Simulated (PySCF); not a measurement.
## NMR shielding calculation of C₆H₉N

The run: NMR shielding calculation of C₆H₉N (5-hexenenitrile), SMILES C=CCCCC#N. Method and program: GIAO PBE0/pcSseg-1 NMR shielding, non-relativistic, gas phase (PySCF 2.14.0).

The geometry comes from this level: GFN2-xTB, NEB image 6 of 0 to 8. It belongs to a series of runs on one base structure; here: NEB image 6 of 0 to 8. Figures and captions count atoms from 1; the log counts them from 0 in places.

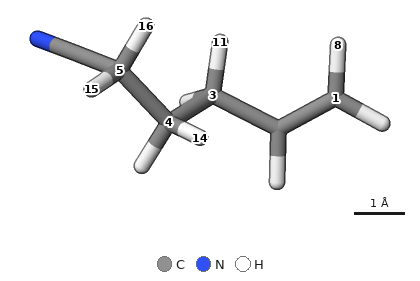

Fig. 1: The structure (stick view, seen at a tilt; atoms are numbered from 1 in the order of the input).

Summary:

- outcome: converged
- total energy: −288.379656 hartree
- HOMO: −7.72 eV
- LUMO: 0.17 eV
- dipole moment: 3.81 D
- isotropic shielding, C: 39.8 to 167.4 ppm
- isotropic shielding, N: −32.3 ppm
- isotropic shielding, H: 25.5 to 30.5 ppm
- hardware: 1 CPU thread, shared host
- wall time: 47 s
- peak memory: 0.77 GiB

Input:
```
{"job": {"kind": "nmr", "xc": "PBE0", "basis": "pcSseg-1", "pop": false}, "charge": 0, "multiplicity": 1}
C      2.660300    -0.761500     0.016400
C      1.626900    -0.217600    -0.598000
C      0.477000     0.428200     0.108300
C     -0.854700    -0.257500    -0.235900
C     -1.871700    -0.120600     0.904500
C     -2.221100     1.260300     1.116500
N     -2.485300     2.362000     1.267500
H      2.740600    -0.767800     1.091900
H      3.474900    -1.215600    -0.521300
H      1.563500    -0.228100    -1.678200
H      0.649700     0.385200     1.185700
H      0.422800     1.482600    -0.175300
H     -1.272700     0.176800    -1.146600
H     -0.682400    -1.320400    -0.419000
H     -2.784000    -0.679000     0.674400
H     -1.451400    -0.517900     1.833700
```

The first line tells a small driver script what to run in PySCF; the rest is the geometry in Å.

Launched with:
```bash
OMP_NUM_THREADS=1 python <driver script> task.json out
```

Output:
```
coarse grid: 13160 points
cycle   1  E = -288.2730790982  dE =  7.812e-01  |g| = 4.907e-01  |ddm| = 3.513e+00
cycle   2  E = -288.1543407237  dE =  1.187e-01  |g| = 8.972e-01  |ddm| = 1.139e+00
cycle   3  E = -288.3303191986  dE = -1.760e-01  |g| = 1.656e-01  |ddm| = 7.352e-01
cycle   4  E = -288.3365846773  dE = -6.265e-03  |g| = 3.269e-02  |ddm| = 1.328e-01
cycle   5  E = -288.3368236751  dE = -2.390e-04  |g| = 7.387e-03  |ddm| = 3.329e-02
cycle   6  E = -288.3368366904  dE = -1.302e-05  |g| = 1.539e-03  |ddm| = 7.827e-03
cycle   7  E = -288.3368372029  dE = -5.125e-07  |g| = 4.760e-04  |ddm| = 1.467e-03
final grid: 126592 points
cycle   8  E = -288.3796416331  dE = -3.877e-05  |g| = 7.472e-03  |ddm| = 3.120e-02
cycle   9  E = -288.3796408584  dE =  7.747e-07  |g| = 7.731e-03  |ddm| = 1.256e-02
cycle  10  E = -288.3796562843  dE = -1.543e-05  |g| = 9.218e-04  |ddm| = 6.422e-03
cycle  11  E = -288.3796564458  dE = -1.615e-07  |g| = 4.019e-04  |ddm| = 9.211e-04
cycle  12  E = -288.3796564773  dE = -3.149e-08  |g| = 1.209e-04  |ddm| = 2.977e-04
cycle  13  E = -288.3796564803  dE = -2.986e-09  |g| = 4.082e-05  |ddm| = 1.027e-04
cycle  14  E = -288.3796564807  dE = -3.830e-10  |g| = 1.058e-05  |ddm| = 3.723e-05
```

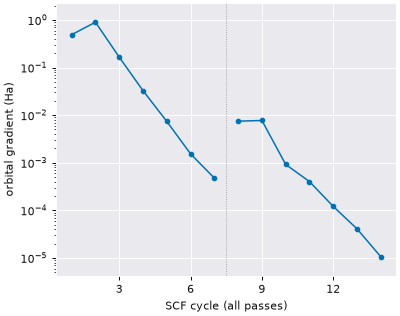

Fig. 2: Convergence of the self-consistent field: orbital gradient against the SCF cycle. The dotted line marks the change from a coarse to the final integration grid. The first 7 cycles use a coarse grid, the final grid takes over at cycle 8, and the field converges after 14 cycles in all.

```
converged SCF energy = -288.3796564807

GIAO shielding tensors (ppm)
atom      isotropic    diamagn.    paramagn.     s11        s22        s33       span
  0 C       65.427     253.667    -188.240    -44.529     84.645    156.164    200.692
  1 C       39.800     256.103    -216.304    -85.080     44.824    159.655    244.734
  2 C      146.718     249.639    -102.921    124.606    147.264    168.285     43.679
  3 C      156.841     249.786     -92.945    142.706    157.779    170.037     27.330
  4 C      167.379     248.644     -81.265    160.845    162.113    179.179     18.334
  5 C       62.882     260.282    -197.401    -55.359    -48.255    292.259    347.618
  6 N      -32.318     339.810    -372.129   -203.263   -194.819    301.127    504.390
  7 H       26.272      31.709      -5.437     22.983     25.510     30.322      7.339
  8 H       26.429      28.705      -2.277     23.661     25.303     30.322      6.661
  9 H       25.529      31.689      -6.160     23.164     24.707     28.716      5.553
 10 H       30.085      34.455      -4.371     25.780     31.107     33.367      7.587
 11 H       28.671      32.719      -4.049     24.788     28.627     32.597      7.809
 12 H       29.753      32.440      -2.687     25.885     28.687     34.688      8.803
 13 H       30.515      32.673      -2.157     25.718     30.131     35.697      9.979
 14 H       29.247      26.782       2.465     24.086     27.536     36.118     12.032
 15 H       29.635      29.469       0.166     25.644     28.231     35.031      9.387
```

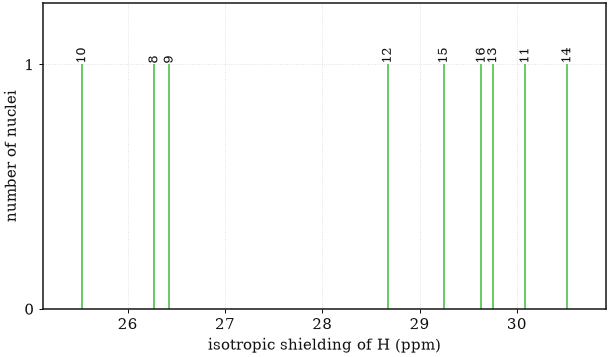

Fig. 3: Isotropic shieldings of the hydrogen nuclei in this fixed geometry, labelled by atom number; shielding grows to the right, so chemical shift grows to the left. The least shielded is H10 (25.5 ppm), the most shielded H14 (30.5 ppm).

Hardware used: one thread of Intel Xeon at 2.5 GHz. The machine was shared with other jobs.
